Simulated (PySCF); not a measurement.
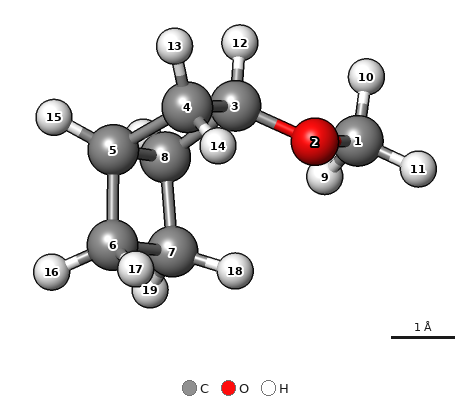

*The input geometry (ball-and-stick view, seen at a tilt; atoms are numbered from 1 in the order of the input).*

Bond lengths as drawn: C–C 1.53 to 1.55 Å, C–H 1.09 to 1.10 Å and C–O 1.40 Å.

# C7H12O: excited-state calculation

C7H12O, computed with TDDFT PBE0/def2-SVPD, vertical, gas phase, core orbitals frozen in the response (PySCF 2.14.0).

The geometry comes from this level: GFN2-xTB.

Output:
```
coarse grid: 16128 points
cycle   1  E = -348.3501434004  dE =  1.098e+00  |g| = 5.573e-01  |ddm| = 7.641e+00
cycle   2  E = -348.2863226899  dE =  6.382e-02  |g| = 8.075e-01  |ddm| = 2.298e+00
cycle   3  E = -348.4195245067  dE = -1.332e-01  |g| = 7.909e-02  |ddm| = 1.369e+00
cycle   4  E = -348.4204626174  dE = -9.381e-04  |g| = 3.940e-02  |ddm| = 1.962e-01
cycle   5  E = -348.4208086570  dE = -3.460e-04  |g| = 8.026e-03  |ddm| = 9.106e-02
cycle   6  E = -348.4208218200  dE = -1.316e-05  |g| = 2.287e-03  |ddm| = 3.460e-02
cycle   7  E = -348.4208230248  dE = -1.205e-06  |g| = 3.559e-04  |ddm| = 5.097e-03
final grid: 154128 points
cycle   8  E = -348.4816347334  dE = -5.508e-05  |g| = 1.206e-02  |ddm| = 2.805e-01
cycle   9  E = -348.4816042165  dE =  3.052e-05  |g| = 1.730e-02  |ddm| = 5.299e-02
cycle  10  E = -348.4816666275  dE = -6.241e-05  |g| = 1.510e-03  |ddm| = 2.982e-02
cycle  11  E = -348.4816671328  dE = -5.053e-07  |g| = 2.689e-04  |ddm| = 2.645e-03
cycle  12  E = -348.4816671468  dE = -1.400e-08  |g| = 8.843e-05  |ddm| = 1.271e-03
cycle  13  E = -348.4816671484  dE = -1.597e-09  |g| = 2.994e-05  |ddm| = 3.428e-04
cycle  14  E = -348.4816671486  dE = -2.134e-10  |g| = 3.907e-06  |ddm| = 7.664e-05
```

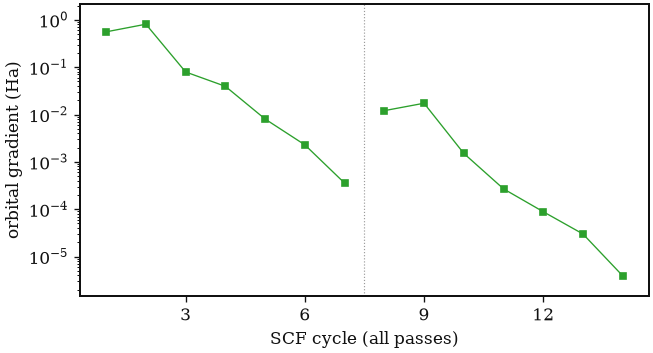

*Convergence of the self-consistent field: orbital gradient against the SCF cycle. The dotted line marks the change from a coarse to the final integration grid.*

The first 7 cycles use a coarse grid, the final grid takes over at cycle 8, and the field converges after 14 cycles in all.

```
converged SCF energy = -348.4816671486

Static polarisability (au): isotropic 81.429, principal 72.357 80.839 91.092

Singlet excitations
state   eV       nm        f      main configurations
  1   6.6982    185.1   0.01282   H->L 0.96
  2   7.1329    173.8   0.00662   H->L+1 0.91
  3   7.4468    166.5   0.04125   H->L+2 0.83, H-1->L 0.09
  4   7.4704    166.0   0.00593   H-1->L 0.77, H->L+2 0.09
  5   7.5740    163.7   0.00885   H->L+3 0.81
  6   7.7296    160.4   0.00265   H->L+4 0.77

Triplet excitations (Tamm-Dancoff, eV): 6.5316 7.0152
```

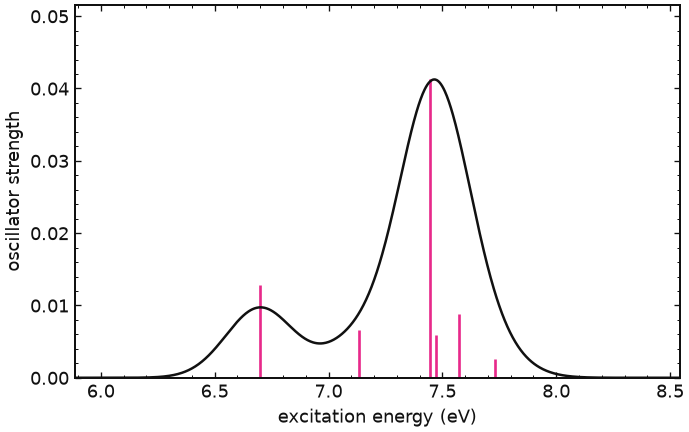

*Computed excitations as sticks (degenerate states added up, dark ones marked on the axis), with a Gaussian envelope of 0.35 eV full width at half maximum, scaled to the tallest.*

Of the 6 states the lowest lies at 6.70 eV (f = 0.013); the strongest line is at 7.45 eV, or 166 nm (f = 0.041).

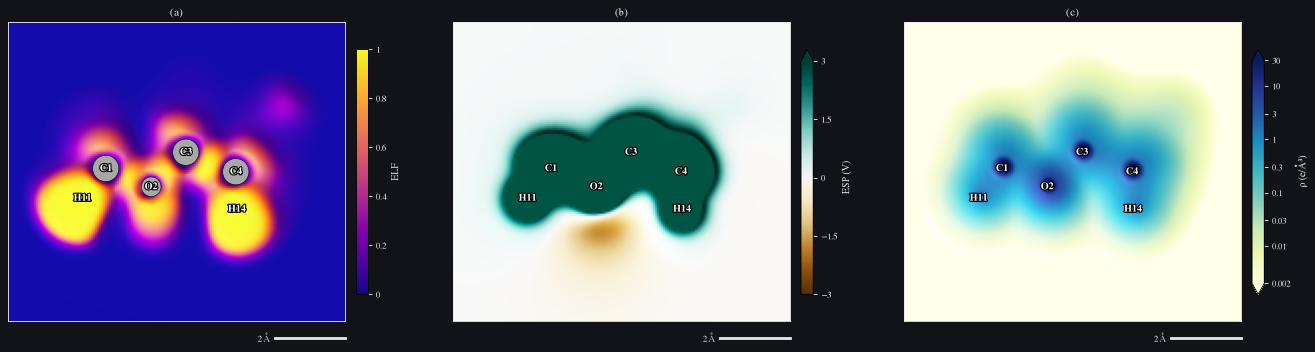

*(a) ELF; (b) electrostatic potential; (c) electron density on the plane of atoms O2, C3 and C4. Grey discs, where drawn, cover atomic cores.*

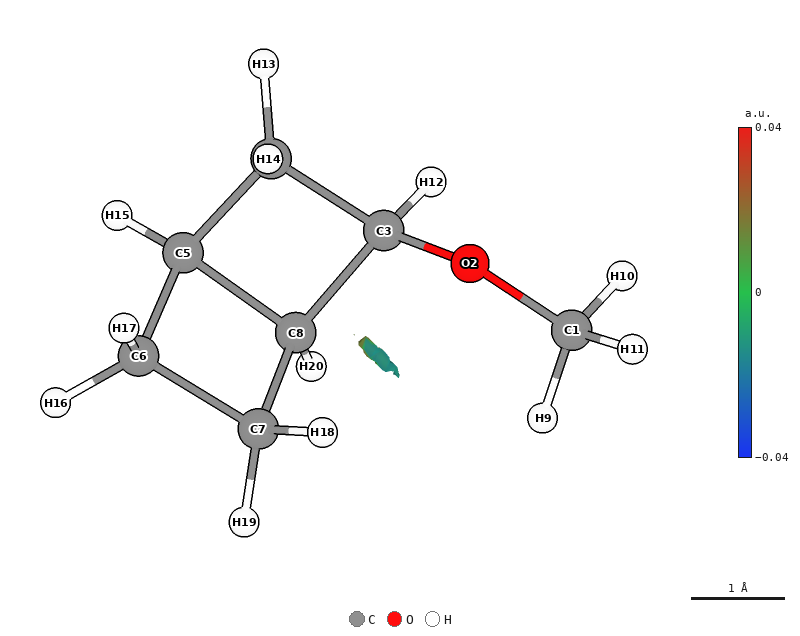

*Non-covalent interaction (NCI) plot: the surface where the reduced density gradient is 0.4, for densities under 0.05 a.u., coloured by sign(λ₂)ρ; seen face on.*

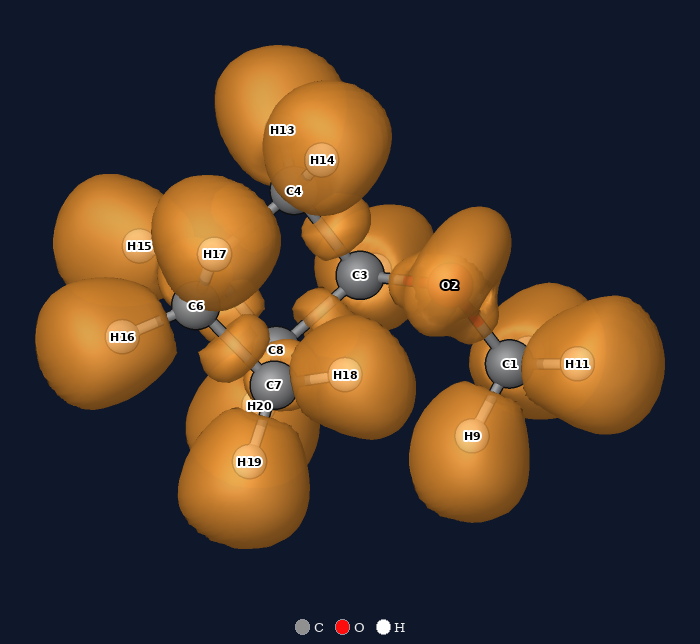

*Isosurface of the ELF at 0.75 (orange), seen at a tilt. Core shells and regions of very low density are left out.*



The run was set up as follows.

Input:
```
{"job": {"kind": "uv", "xc": "PBE0", "basis": "def2-SVPD", "nstates": 6, "ntriplets": 2}, "charge": 0, "multiplicity": 1}
C      2.511323    -0.818276     0.310924
O      1.622171     0.253701     0.494393
C      0.796127     0.482913    -0.615268
C     -0.194593     1.643396    -0.422337
C     -1.362859     0.717288    -0.802091
C     -2.086749     0.097252     0.397786
C     -1.021556    -1.011663     0.455195
C     -0.391502    -0.480349    -0.842258
H      1.977515    -1.761713     0.148891
H      3.173848    -0.637978    -0.545437
H      3.105566    -0.890419     1.219703
H      1.409767     0.590709    -1.523041
H     -0.033245     2.490099    -1.085113
H     -0.221504     1.991175     0.607349
H     -1.963125     1.025008    -1.654355
H     -3.077766    -0.277097     0.146741
H     -2.160393     0.734592     1.276961
H     -0.352865    -0.940995     1.310795
H     -1.412739    -2.024426     0.386358
H     -0.322569    -1.172538    -1.677928
```

The first line tells a small driver script what to run in PySCF; the rest is the geometry in Å.

Run as:
```bash
OMP_NUM_THREADS=1 python <driver script> task.json out
```

Key numbers:

- outcome: converged
- total energy: −348.481667 hartree
- HOMO: −7.13 eV
- LUMO: 0.72 eV
- dipole moment: 1.21 D
- mean polarisability: 81.43 a.u.
- lowest singlet excitation: 6.70 eV
- hardware: 1 CPU thread, shared host
- wall time: 46 s
- peak memory: 1 GiB

Hardware used: one thread of AMD EPYC 9R14. The machine was shared with other jobs.
